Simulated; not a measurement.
# CH6GeO2: what the fields show

Input file:

```
crystal:
  periodic: [false, false, false]
  atoms:
    - { symbol: Ge, position_ang: [0.0, 0.0, 0.0] }
    - { symbol: H, position_ang: [0.8769, 0.0, 1.5144] }
    - { symbol: C, position_ang: [2.0813, 0.0, 0.578] }
    - { symbol: H, position_ang: [2.429, -1.0463, 0.4498] }
    - { symbol: H, position_ang: [2.1298, 0.5276, -0.3974] }
    - { symbol: H, position_ang: [2.7332, 0.5187, 1.3114] }
    - { symbol: O, position_ang: [-0.8337, 1.4443, -0.5894] }
    - { symbol: H, position_ang: [-1.7915, 1.2136, -0.8118] }
    - { symbol: O, position_ang: [-0.8337, -1.4443, -0.5894] }
    - { symbol: H, position_ang: [-1.2883, -1.91, 0.183] }
basis:
  gaussian: { orbitals: def2-SVP }
hamiltonian:
  xc: b3lyp
  dispersion: d4
relax:
  f_tol: 0.15
  max_steps: 25
  restrain:
    - { distance: [1, 2], at: 2.31, k: 30.0 }
    - { distance: [0, 1], at: 1.55, k: 30.0 }
    - { distance: [0, 2], at: 1.96, k: 30.0 }
output:
  orbitals: {}
```

Run with:

```sh
dft run input.yaml --threads 2 --pin off --max-ram 3072MiB --backend cpu --events-out ev --progress --plain --runs-dir out
```

The fields are those of the run's last geometry, not of the input's.

Not at a stationary point (largest force 1.5 eV/Å).

Theory: RKS B3LYP-D4/def2-SVP.

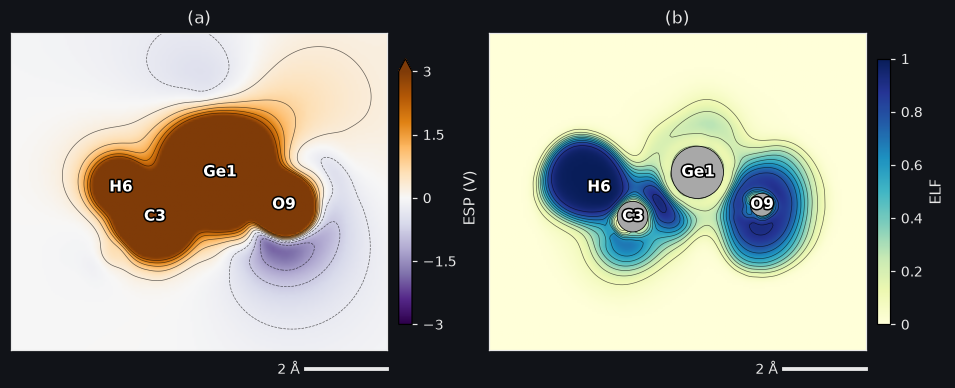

Figure 1. (a) molecular electrostatic potential; (b) electron localisation function on the plane of atoms Ge1, C3 and H6. Grey discs cover the atomic cores in the ELF map.

> Interpret the plot.

The section cuts through Ge, C, H and O sites. Ge–O (1.79 Å): the ELF peaks at about 0.85 in the valence shell of O, 0.6 Å from its nucleus, and is about 0.35 at the midpoint. C–Ge (1.94 Å): the ELF peaks at about 0.95 between the atoms; localised, covalent bonding. C–H (1.10 Å): the ELF climbs to about 1 towards the hydrogen, as it does in any bond to H: a covalent bond by its length. The ELF also peaks beside O9, away from the bonds: lone-pair regions. In this plane, outside the dense part of the molecule, the potential is most negative (−1.9 V) near O9.

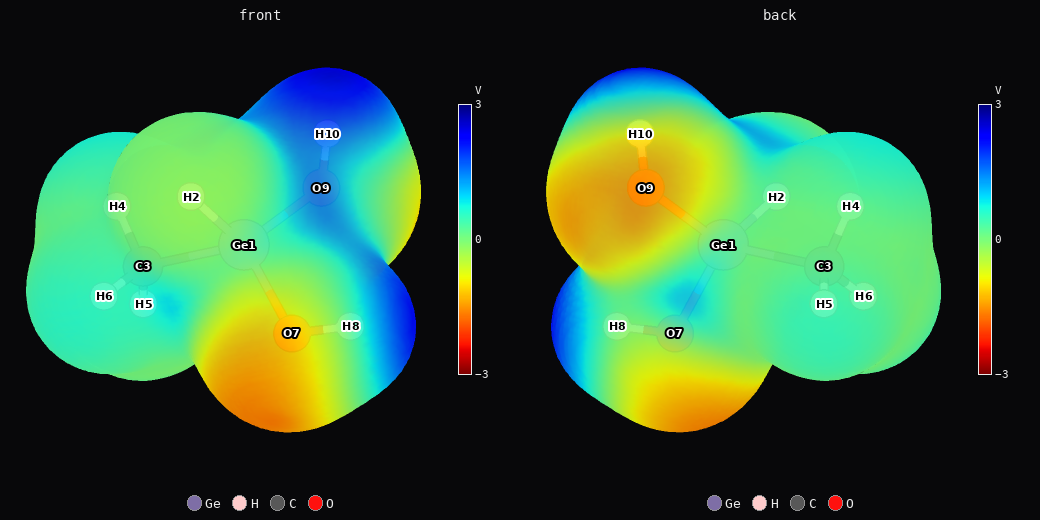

Figure 2. The electrostatic potential painted on the density surface at 0.002 e/bohr³, seen from the front and from behind; the colour scale runs from red (negative) to blue (positive).

> Where is the surface potential most negative and most positive?

The most negative region (about −1.6 V) lies over O7, the most positive (about +2.4 V) over H10. O7 is a likely acceptor of a hydrogen bond.

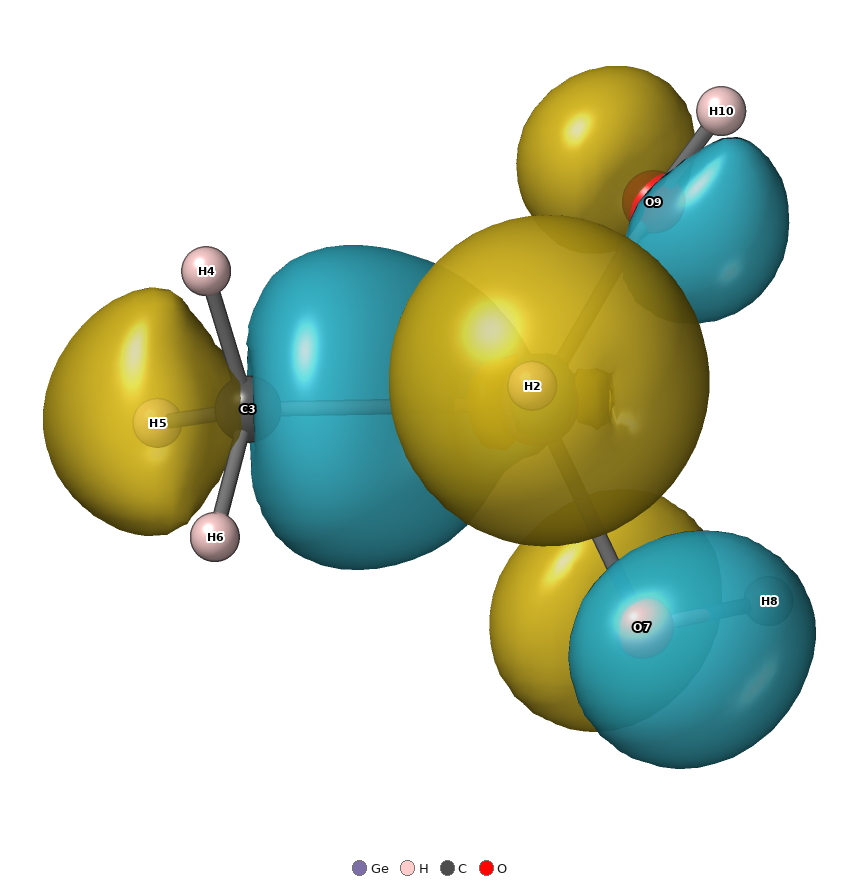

Figure 3. The HOMO at ±0.1 Å⁻³ᐟ² (yellow and cyan are the two phases), seen at a tilt.

> Where does this orbital lie, and at what energy?

Its weight (Hirshfeld) is mainly on O7 (about 25 %), C3 (about 20 %), Ge1 (about 20 %), H2 (about 20 %) and O9 (about 10 %). Its energy is −7.48 eV.

Cost: a run of the B3LYP-D4/def2-SVP relaxation behind this (10 atoms in its input) took 28 s on 2 threads of Arm Neoverse V1, with a peak memory of 0.23 GiB. The host was shared, so the time is rough. The program was a development build.
